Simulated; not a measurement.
Geometry relaxation, with input and output: AlPH$_{6}$

- system: AlPH$_{6}$
- method: RKS r2SCAN/def2-SVPD

The input holds or restrains some coordinates. It belongs to a series of runs on one base structure; here: pulled along the bonds that form and break, towards end B. Figures and captions count atoms from 1; the log counts them from 0 in places.

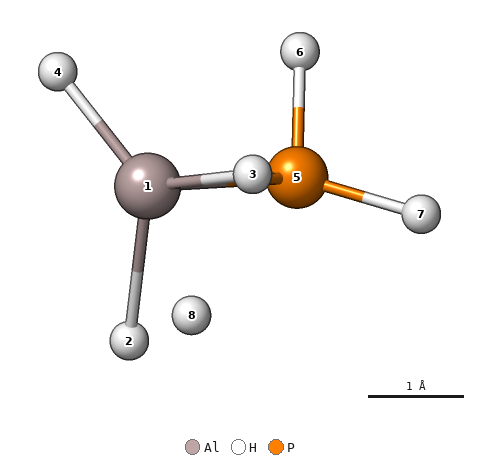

Figure 1. The structure as given in the input (ball-and-stick view, seen at a tilt; atoms are numbered from 1 in the order of the input). Sticks mark near contacts.

The input
```yaml
crystal:
  periodic: [false, false, false]
  atoms:
    - { symbol: Al, position_ang: [0.0, 0.0, 0.0] }
    - { symbol: H, position_ang: [0.0, 0.0, 1.91] }
    - { symbol: H, position_ang: [1.351, 0.0, -0.78] }
    - { symbol: H, position_ang: [-1.351, 0.0, -0.78] }
    - { symbol: P, position_ang: [0.1078, -2.446, 0.8135] }
    - { symbol: H, position_ang: [-0.6605, -3.268, -0.0528] }
    - { symbol: H, position_ang: [1.4574, -2.8876, 0.8103] }
    - { symbol: H, position_ang: [0.043, -0.9763, 1.965] }
basis:
  gaussian: { orbitals: def2-SVPD }
hamiltonian:
  xc: r2scan
relax:
  f_tol: 0.15
  max_steps: 25
  restrain:
    - { distance: [0, 4], at: 2.28, k: 30.0 }
    - { distance: [7, 1], at: 0.66, k: 30.0 }
    - { distance: [0, 1], at: 2.76, k: 30.0 }
    - { distance: [7, 4], at: 2.62, k: 30.0 }
output:
  orbitals: {}
```

Command:
```bash
dft run input.yaml --threads 4 --pin off --max-ram 5120MiB --backend cpu --events-out ev --progress --plain --runs-dir out
```

Output
```
The last accepted step is kept in [file] (removed where the run ends without a failure and the disk answers)
Engine: dft, aarch64-unknown-linux-gnu
Functional definition: r2SCAN
  parameter k0 = 0.174
  parameter k1 = 0.065
  parameter a1 = 4.9479
  exchange = r2scan_x(k0 = k0, k1 = k1, a1 = a1)
  correlation = r2scan_c
846 factors; their error is unknown
mean field evaluation 1: about -15972.9884 eV, gradient 1.6e1 eV
mean field evaluation 2: about -15972.7416 eV, gradient 1.8e1 eV
mean field evaluation 4: about -15974.1054 eV, gradient 1.4e0 eV
mean field evaluation 8: about -15974.0737 eV, gradient 1.3e-1 eV
mean field evaluation 16: about -15974.0737 eV, gradient 4.0e-5 eV
mean field -15974.07372623 eV, -587.0363818230 hartree, gradient 4.0e-5 eV, S^2 0.000000; 0 other end points of the search recorded, 0 dependent functions left out
the calculation of the forces begins
reference -15974.07374107 eV, -587.0363823681 hartree; 17, 17 occupied and 79, 79 virtual orbitals, 846 factors
relax step   1: F+E_penalty+E_count = -15974.07372623 eV  Δ(F+E_penalty+E_count) = +0.000e0 eV  max|allowed force component| = 2.463e0 eV/Å  E_restraint = 22.18985313 eV  max|allowed force component, restraints' pulls added| = 2.786e1 eV/Å  Δτ_max = 0.0000 Å  (26 SCF iters, accepted)
  distance Al 0 - P 4 = 2.5800 Å
  distance H 7 - H 1 = 0.9788 Å
  distance Al 0 - H 1 = 1.9100 Å
  distance H 7 - P 4 = 1.8682 Å
these checks for a lower state are left out or cut short: starts, cluster_reference, orbital_swaps, neighbouring_geometries, increment
846 factors; their error is unknown
mean field -15974.27487518 eV, -587.0437739103 hartree, gradient 8.8e-6 eV, S^2 0.000000; 0 other end points of the search recorded, 0 dependent functions left out
the calculation of the forces begins
reference -15974.27488996 eV, -587.0437744537 hartree; 17, 17 occupied and 79, 79 virtual orbitals, 846 factors
relax step   2: F+E_penalty+E_count = -15974.27487518 eV  Δ(F+E_penalty+E_count) = -2.011e-1 eV  max|allowed force component| = 3.109e0 eV/Å  E_restraint = 8.28911876 eV  max|allowed force component, restraints' pulls added| = 1.536e1 eV/Å  Δτ_max = 0.1947 Å  (34 SCF iters, accepted)
  distance Al 0 - P 4 = 2.5077 Å
  distance H 7 - H 1 = 0.7843 Å
  distance Al 0 - H 1 = 2.2458 Å
  distance H 7 - P 4 = 2.1500 Å
these checks for a lower state are left out or cut short: starts, cluster_reference, orbital_swaps, neighbouring_geometries, increment
846 factors; their error is unknown
mean field evaluation 32: about -15974.6388 eV, gradient 1.7e-5 eV
mean field -15974.63878904 eV, -587.0571474980 hartree, gradient 1.7e-5 eV, S^2 0.000000; 0 other end points of the search recorded, 0 dependent functions left out
the calculation of the forces begins
reference -15974.63880407 eV, -587.0571480504 hartree; 17, 17 occupied and 79, 79 virtual orbitals, 846 factors
relax step   3: F+E_penalty+E_count = -15974.63878904 eV  Δ(F+E_penalty+E_count) = -3.639e-1 eV  max|allowed force component| = 3.411e0 eV/Å  E_restraint = 1.77685689 eV  max|allowed force component, restraints' pulls added| = 7.278e0 eV/Å  Δτ_max = 0.1948 Å  (32 SCF iters, accepted)
  distance Al 0 - P 4 = 2.3907 Å
  distance H 7 - H 1 = 0.6970 Å
  distance Al 0 - H 1 = 2.5301 Å
  distance H 7 - P 4 = 2.3920 Å
these checks for a lower state are left out or cut short: starts, cluster_reference, orbital_swaps, neighbouring_geometries, increment
846 factors; their error is unknown
mean field -15975.20585051 eV, -587.0779866228 hartree, gradient 1.1e-5 eV, S^2 0.000000; 0 other end points of the search recorded, 0 dependent functions left out
the calculation of the forces begins
reference -15975.20586598 eV, -587.0779871911 hartree; 17, 17 occupied and 79, 79 virtual orbitals, 846 factors
relax step   4: F+E_penalty+E_count = -15975.20585051 eV  Δ(F+E_penalty+E_count) = -5.671e-1 eV  max|allowed force component| = 3.364e0 eV/Å  E_restraint = 0.04771852 eV  max|allowed force component, restraints' pulls added| = 2.509e0 eV/Å  Δτ_max = 0.1987 Å  (32 SCF iters, accepted)
  distance Al 0 - P 4 = 2.2807 Å
  distance H 7 - H 1 = 0.6903 Å
  distance Al 0 - H 1 = 2.7512 Å
  distance H 7 - P 4 = 2.5733 Å
these checks for a lower state are left out or cut short: starts, cluster_reference, orbital_swaps, neighbouring_geometries, increment
846 factors; their error is unknown
mean field -15975.66559529 eV, -587.0948819319 hartree, gradient 1.1e-5 eV, S^2 0.000000; 0 other end points of the search recorded, 0 dependent functions left out
the calculation of the forces begins
reference -15975.66561064 eV, -587.0948824958 hartree; 17, 17 occupied and 79, 79 virtual orbitals, 846 factors
relax step   5: F+E_penalty+E_count = -15975.66559529 eV  Δ(F+E_penalty+E_count) = -4.597e-1 eV  max|allowed force component| = 2.388e0 eV/Å  E_restraint = 0.05384451 eV  max|allowed force component, restraints' pulls added| = 1.142e0 eV/Å  Δτ_max = 0.1947 Å  (32 SCF iters, accepted)
  distance Al 0 - P 4 = 2.2949 Å
  distance H 7 - H 1 = 0.7068 Å
  distance Al 0 - H 1 = 2.7894 Å
  distance H 7 - P 4 = 2.6375 Å
these checks for a lower state are left out or cut short: starts, cluster_reference, orbital_swaps, neighbouring_geometries, increment
846 factors; their error is unknown
mean field -15975.78085023 eV, -587.0991174729 hartree, gradient 1.2e-5 eV, S^2 0.000000; 0 other end points of the search recorded, 0 dependent functions left out
the calculation of the forces begins
reference -15975.78086540 eV, -587.0991180303 hartree; 17, 17 occupied and 79, 79 virtual orbitals, 846 factors
relax step   6: F+E_penalty+E_count = -15975.78085023 eV  Δ(F+E_penalty+E_count) = -1.153e-1 eV  max|allowed force component| = 9.311e-1 eV/Å  E_restraint = 0.25241782 eV  max|allowed force component, restraints' pulls added| = 3.823e0 eV/Å  Δτ_max = 0.1806 Å  (32 SCF iters, rejected (line search))
  distance Al 0 - P 4 = 2.3004 Å
  distance H 7 - H 1 = 0.7809 Å
  distance Al 0 - H 1 = 2.7856 Å
  distance H 7 - P 4 = 2.6540 Å
these checks for a lower state are left out or cut short: starts, cluster_reference, orbital_swaps, neighbouring_geometries, increment
846 factors; their error is unknown
mean field -15975.76353058 eV, -587.0984809872 hartree, gradient 1.8e-5 eV, S^2 0.000000; 0 other end points of the search recorded, 0 dependent functions left out
the calculation of the forces begins
reference -15975.76354578 eV, -587.0984815458 hartree; 17, 17 occupied and 79, 79 virtual orbitals, 846 factors
relax step   7: F+E_penalty+E_count = -15975.76353058 eV  Δ(F+E_penalty+E_count) = -9.794e-2 eV  max|allowed force component| = 1.419e0 eV/Å  E_restraint = 0.07444753 eV  max|allowed force component, restraints' pulls added| = 5.788e-1 eV/Å  Δτ_max = 0.0884 Å  (26 SCF iters, accepted)
  distance Al 0 - P 4 = 2.2990 Å
  distance H 7 - H 1 = 0.7274 Å
  distance Al 0 - H 1 = 2.7570 Å
  distance H 7 - P 4 = 2.6274 Å
these checks for a lower state are left out or cut short: starts, cluster_reference, orbital_swaps, neighbouring_geometries, increment
846 factors; their error is unknown
mean field evaluation 64: about -15975.7317 eV, gradient 1.2e1 eV
mean field -15975.77184555 eV, -587.0987865569 hartree, gradient 1.4e-5 eV, S^2 0.000000; 0 other end points of the search recorded, 0 dependent functions left out
the calculation of the forces begins
reference -15975.77186071 eV, -587.0987871139 hartree; 17, 17 occupied and 79, 79 virtual orbitals, 846 factors
relax step   8: F+E_penalty+E_count = -15975.77184555 eV  Δ(F+E_penalty+E_count) = -8.315e-3 eV  max|allowed force component| = 1.658e0 eV/Å  E_restraint = 0.06256616 eV  max|allowed force component, restraints' pulls added| = 8.232e-2 eV/Å  Δτ_max = 0.1000 Å  (26 SCF iters, accepted)
```

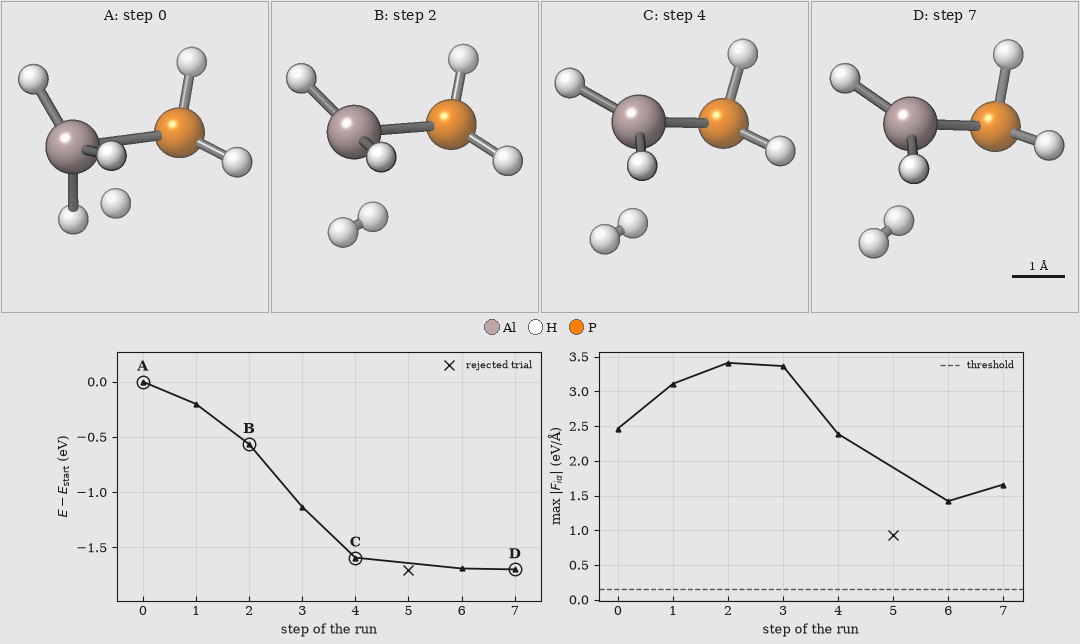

Figure 2. Frames of the restrained relaxation (ball-and-stick view, seen at a tilt) above the curves, on which the letters mark them (the first geometry is step 0 here and step 1 in the log).

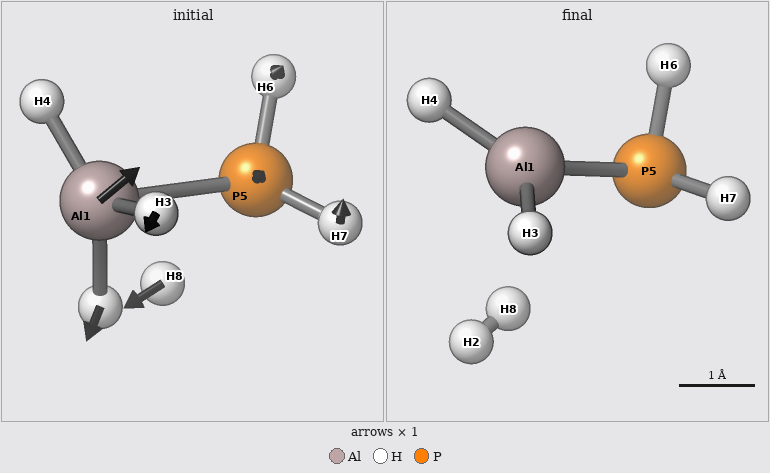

Figure 3. Before (left) and after (right) the restrained relaxation, at one scale (ball-and-stick view, seen at a tilt). The black arrows give the displacements, at true length. Over 7 geometry steps the energy falls by 1.698 eV. The largest force component goes from 2.5 to 1.7 eV/Å. The line search rejected the trial step at point 5 (counted from 0) and went back. The atom that moves furthest after the best rigid fit is Al1 (0.71 Å). By element the largest moves are Al 0.71 Å, H 0.63 Å, P 0.22 Å. Among the contacts that change: Al1–H2 1.910 → 2.756 Å, Al1–P5 2.580 → 2.295 Å, H2–H8 0.979 → 0.722 Å, Al1–H3 1.560 → 1.591 Å. New bonds form: H2–H8 (0.98 → 0.72 Å). Among the angles that change: H3–Al1–P5 97.0° → 122.1°, H4–Al1–P5 101.2° → 117.2°, Al1–P5–H6 109.5° → 93.7°. (Atoms are counted from 1 in the order of the input.)

```
  distance Al 0 - P 4 = 2.2954 Å
  distance H 7 - H 1 = 0.7217 Å
  distance Al 0 - H 1 = 2.7561 Å
  distance H 7 - P 4 = 2.6307 Å
846 factors; their error is unknown
mean field -15975.77184555 eV, -587.0987865569 hartree, gradient 1.5e-5 eV, S^2 0.000000; 1 other end points of the search recorded, 0 dependent functions left out
the calculation of the forces begins
reference -15975.77186071 eV, -587.0987871139 hartree; 17, 17 occupied and 79, 79 virtual orbitals, 846 factors
Total energy: -15975.77186071 eV, -587.0987871139 hartree
Atom 0 at     0.031302    -0.632793    -0.293674 Å, force     0.026103     0.483339    -0.082948 eV/Å
Atom 1 at     0.124556     0.296335     2.299456 Å, force     0.314587     1.658277     0.254126 eV/Å
Atom 2 at     1.368447     0.199448    -0.515802 Å, force    -0.016009    -0.040187     0.006005 eV/Å
Atom 3 at    -1.372618    -0.040602    -0.744069 Å, force    -0.000808    -0.012194    -0.003954 eV/Å
Atom 4 at     0.016254    -2.649621     0.802247 Å, force     0.008899    -0.602807     0.010379 eV/Å
Atom 5 at    -0.564236    -3.350546    -0.302094 Å, force     0.012621    -0.040333     0.024086 eV/Å
Atom 6 at     1.363026    -3.002907     0.479051 Å, force    -0.017379    -0.024416    -0.016251 eV/Å
Atom 7 at    -0.019031    -0.397213     2.160884 Å, force    -0.328014    -1.421678    -0.191441 eV/Å
Dipole moment:     0.065442     0.008105    -0.051673 e Å
```

Trajectory as extended XYZ (Å, eV, eV/Å), 8 frames, from step=1 to step=8
```
8
Properties=species:S:1:pos:R:3:forces:R:3 step=1 energy=-15974.07373
Al    0.0000    0.0000    0.0000    0.4332  -2.4627   0.3862
H     0.0000    0.0000    1.9100    0.1577   0.0476  -0.0967
H     1.3510    0.0000   -0.7800    0.5199   0.8520   0.1434
H    -1.3510    0.0000   -0.7800   -0.5783   0.5508   0.3123
P     0.1078   -2.4460    0.8135   -0.1451   0.8873   0.3619
H    -0.6605   -3.2680   -0.0528    0.2721  -0.2626   0.1133
H     1.4574   -2.8876    0.8103   -0.1615  -0.1941  -0.4092
H     0.0430   -0.9763    1.9650   -0.4980   0.5815  -0.8113
8
Properties=species:S:1:pos:R:3:forces:R:3 step=2 energy=-15974.27487
Al    0.0073   -0.1119   -0.1419    0.2136  -3.1087   0.5500
H     0.0031   -0.0242    2.1022    0.0903   1.1593   0.1452
H     1.3686    0.0097   -0.7873    1.1053   1.0933  -0.1357
H    -1.3673    0.0057   -0.7841   -0.9722   0.7393   0.0563
P     0.1151   -2.4710    0.7015   -0.2232   1.8262   1.3651
H    -0.6678   -3.2860   -0.0670   -0.0743  -1.1047  -1.0019
H     1.4593   -2.8932    0.8024    0.0334  -0.4048  -0.6773
H     0.0293   -0.8070    2.0602   -0.1729  -0.1999  -0.3017
8
Properties=species:S:1:pos:R:3:forces:R:3 step=3 energy=-15974.63879
Al    0.0131   -0.2628   -0.2648    0.0865  -2.6130   0.1697
H     0.0025    0.0109    2.2504   -0.0177   3.4109   0.5327
H     1.3958    0.0355   -0.7917    1.0229   1.0597  -0.0878
H    -1.3897    0.0236   -0.7845   -0.8255   0.6648  -0.0084
P     0.1143   -2.4850    0.6110    0.2574   2.0581   1.6359
H    -0.6700   -3.3151   -0.0990   -0.4330  -1.4875  -1.2613
H     1.4581   -2.9026    0.7839   -0.1121  -0.4098  -0.6742
H     0.0235   -0.6823    2.1806    0.0217  -2.6832  -0.3067
8
Properties=species:S:1:pos:R:3:forces:R:3 step=4 energy=-15975.20585
Al    0.0197   -0.4390   -0.3565    0.2035  -0.5770  -0.5833
H     0.0051    0.1011    2.3412   -0.0190   3.3641   0.3880
H     1.4437    0.1090   -0.7802   -0.0761   0.4520   0.2076
H    -1.4249    0.0633   -0.7760    0.0748   0.1818   0.1436
P     0.0983   -2.5152    0.5841    0.1226   0.9772   1.5683
H    -0.6609   -3.3784   -0.1492   -0.1936  -1.1031  -0.9018
H     1.4468   -2.9318    0.7363   -0.1425  -0.3561  -0.6101
H     0.0198   -0.5869    2.2862    0.0302  -2.9389  -0.2123
8
Properties=species:S:1:pos:R:3:forces:R:3 step=5 energy=-15975.66560
Al    0.0495   -0.5810   -0.3876    0.1407   0.5256  -0.1915
H     0.0528    0.2268    2.2823    0.2196   2.3878   0.0876
H     1.3994    0.2583   -0.6633   -0.2369  -0.2147   0.1117
H    -1.3667    0.0853   -0.6954    0.0680  -0.0929  -0.0232
P     0.0176   -2.6013    0.7005    0.2266  -0.3178   0.5709
H    -0.5917   -3.4795   -0.2251    0.1231  -0.1276  -0.2904
H     1.3945   -3.0094    0.6108   -0.3368  -0.0419  -0.2479
H    -0.0076   -0.4772    2.2639   -0.2042  -2.1185  -0.0172
8
Properties=species:S:1:pos:R:3:forces:R:3 step=6 energy=-15975.78085 accepted=F
Al    0.0383   -0.6101   -0.3301    0.0970   0.5613  -0.1064
H     0.2139    0.2900    2.3002   -0.2843  -0.4032  -0.1372
H     1.3859    0.2350   -0.5722   -0.2022  -0.1873   0.0514
H    -1.3813    0.0199   -0.6895    0.0704  -0.0445  -0.0303
P    -0.0025   -2.6319    0.7664    0.3683  -0.9311  -0.1751
H    -0.5283   -3.4578   -0.2910    0.0141   0.2325   0.1419
H     1.3680   -3.0297    0.5178   -0.3515   0.1600   0.0918
H    -0.1462   -0.3931    2.1843    0.2882   0.6124   0.1639
8
Properties=species:S:1:pos:R:3:forces:R:3 step=7 energy=-15975.76353
Al    0.0418   -0.5877   -0.3265    0.0069   0.3499  -0.1976
H     0.1296    0.2654    2.2937    0.3663   1.4192   0.1222
H     1.3846    0.2228   -0.6082   -0.0505  -0.0528   0.0772
H    -1.3718    0.0301   -0.7099    0.0174  -0.0068   0.0045
P     0.0053   -2.6151    0.7568    0.1966  -0.7589   0.0841
H    -0.5449   -3.4443   -0.2731    0.0270   0.1360   0.0019
H     1.3684   -3.0181    0.5378   -0.2060   0.0862  -0.0136
H    -0.0653   -0.4310    2.2155   -0.3577  -1.1728  -0.0787
8
Properties=species:S:1:pos:R:3:forces:R:3 step=8 energy=-15975.77185
Al    0.0313   -0.6328   -0.2937    0.0261   0.4833  -0.0829
H     0.1246    0.2963    2.2995    0.3146   1.6583   0.2541
H     1.3684    0.1994   -0.5158   -0.0160  -0.0402   0.0060
H    -1.3726   -0.0406   -0.7441   -0.0008  -0.0122  -0.0040
P     0.0163   -2.6496    0.8022    0.0089  -0.6028   0.0104
H    -0.5642   -3.3505   -0.3021    0.0126  -0.0403   0.0241
H     1.3630   -3.0029    0.4791   -0.0174  -0.0244  -0.0163
H    -0.0190   -0.3972    2.1609   -0.3280  -1.4217  -0.1914
```

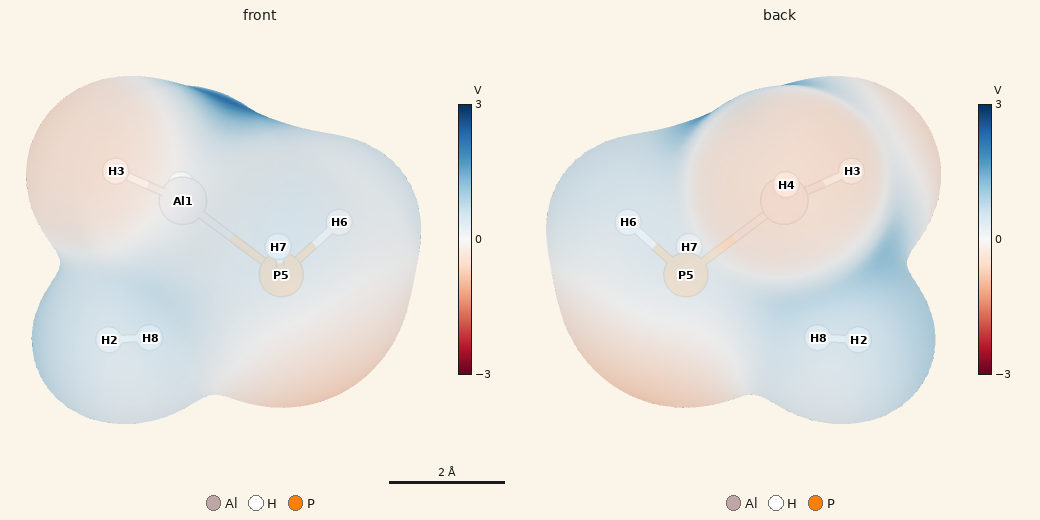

Figure 4. The electrostatic potential painted on the density surface at 0.001 e/bohr³, seen at a tilt and from behind; the colour scale runs from red (negative) to blue (positive). A positive charge is drawn to the negative regions and a negative charge to the positive ones.

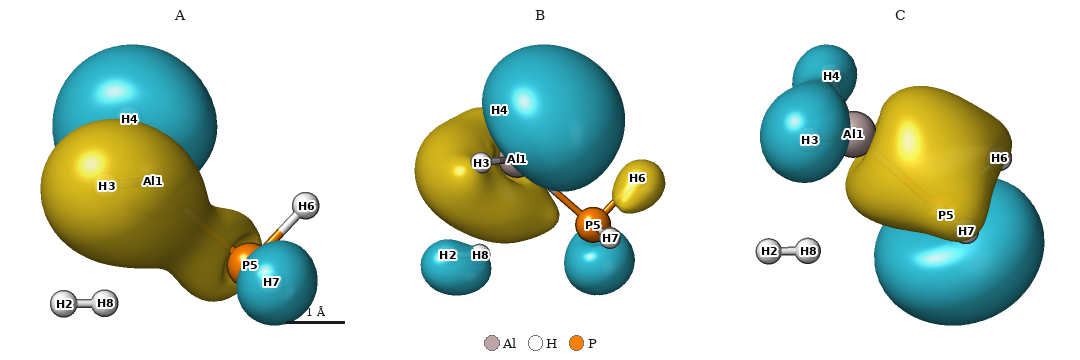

Figure 5. Three frontier orbitals at ±0.08 Å⁻³ᐟ² (yellow and cyan are the two phases). A is the HOMO−1 (−7.53 eV). Its weight (Hirshfeld) is mainly on H4 (35 %), Al1 (35 %) and H3 (20 %). C is the HOMO (−6.43 eV). B is the LUMO (−1.81 eV). By Hirshfeld shares it lies mainly on Al1 (70 %) and P5 (10 %). The HOMO–LUMO gap is 4.62 eV between the orbital energies.

Results in brief

| quantity | value |
| --- | --- |
| outcome | converged under the restraints of the input |
| total energy | −15975.7719 eV |
| mean-field energy | −15975.7719 eV |
| largest force (length of the vector) at the end, held atoms and coordinates included | 1.707 eV/Å |
| hardware | 4 threads of Arm Neoverse V2, 24 GiB of memory available, shared host |
| wall time | 9.5 s (CPU time 35 s) |
| peak memory | 0.18 GiB |
